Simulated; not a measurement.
**Zr2Zn: a trial structure relaxed**

Where does Zr2Zn go from the start given, TbCd2 type (P6/mmm, No. 191)?

Method: DFT PBE, scalar-relativistic, plane waves, PAW.

## (1) Starting point

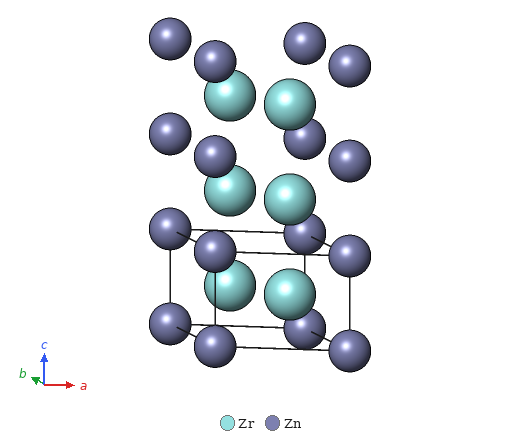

Start, viewed slightly off an axis; zirconium light teal, zinc blue. 1×1×3 cells are drawn. Atoms on the faces are drawn again on the opposite ones.

Structure file:

```
Zr Zn
1.0
     4.59269    0.00000    0.00000
    -2.29634    3.97738    0.00000
     0.00000    0.00000    3.23033
Zr Zn
2 1
Direct
  0.33333 0.66667 0.50000
  0.66667 0.33333 0.50000
  0.00000 0.00000 0.00000
```

## (2) Quick check of gap, pressure and forces

input.yaml

```yaml
crystal:
  lattice:
    - [4.5926873448, 0.0, 0.0]
    - [-2.2963436724, 3.9773839123, 0.0]
    - [0.0, 0.0, 3.2303318617]
  atoms:
    - { symbol: Zr, position: [0.3333333333, 0.6666666667, 0.5] }
    - { symbol: Zr, position: [0.6666666667, 0.3333333333, 0.5] }
    - { symbol: Zn, position: [0.0, 0.0, 0.0] }
basis:
  ecutwfc: 420
kpoints:
  mp_grid: { grid: [6, 6, 6] }
hamiltonian:
  xc: pbe
scf:
  occupations: { method: gaussian, width: 0.1 }
  lower_state_search: "off"
output:
  forces: true
  stress: true
  eigenvalues: true
```

Command:

```sh
> dft run input.yaml --threads 1 --pin off --max-ram 2560MiB --backend cpu --events-out ev --progress --plain --runs-dir out
```

Log (excerpt; [...] marks lines left out):

```text
Warning: RAYON_NUM_THREADS=1 ignored (pool sized by the plan → 1); use --threads N
[...]
Pseudopotentials: kind: paw
Pseudopotential: Zr, paw, valence charge 12, recommended cutoff 420 eV (normal), Zr.paw
Pseudopotential: Zn, paw, valence charge 12, recommended cutoff 420 eV (normal), Zn.paw
Functional definition: PBE
[...]
Crystal: 3 atoms, lattice volume = 59.008 Å³
Basis set: ecut = 420 eV, 1145 PW (Γ), exchange–correlation on 64×64×48 points (8 copies of the dense FFT grid, shifted against one another)
Bands: 22, of which v1, the nominal top of the filled ones, is band 18 counted from 1 (17 counted from 0)
Symmetry: 24 space group operations
Space group: P6/mmm (ITA 191), of the structure as read, at distance tolerance 3.9e-5 Å
[...]
SCF iter   7: F=-11685.747166 eV  HF=-11685.747166 eV  |F-HF|=3.03e-8  |Δ(HF+E_count)|=   3.21e-8  Δρ=8.85e-6  dr2=4.08e-8  ethr=2.78e-10  ⟨swp⟩=4.4  Hψ=2308  notcnv=0
[...]
SCF converged after 7 iterations
Free energy (F): -11685.747166 eV
[...]
E sigma→0 (E₀):  -11685.735683 eV
Entropy (-TS):   -0.022965 eV (-7.655 meV/atom)
Fermi energy:    13.515197 eV
[...]
--- Forces (eV/Å), atoms counted from 1 ---
  atom   1  Zr     0.00000000     0.00000000     0.00000000
  atom   2  Zr     0.00000000    -0.00000000     0.00000000
  atom   3  Zn     0.00000000    -0.00000000     0.00000000
[...]
--- Stress (GPa, compression-positive) ---
        9.812471       0.000000       0.000000
        0.000000       9.812471       0.000000
        0.000000       0.000000     -10.705257
  P = ⅓ Tr σ = 2.9732 GPa (29.732 kbar)
--- Band table (eV; the first three rows and the last of 28) ---
[... band rows left out ...]
[...]
```

It took 2.3 s on 1 thread of Arm Neoverse V1, shared host; peak memory 0.34 GiB.

The probe gives pressure 3.0 GPa, largest force 0.00 eV/Å, gap on this mesh none (metal). By this gap the next run takes a mesh of 12×12×14.

(Part 1 of 3 ends here.)
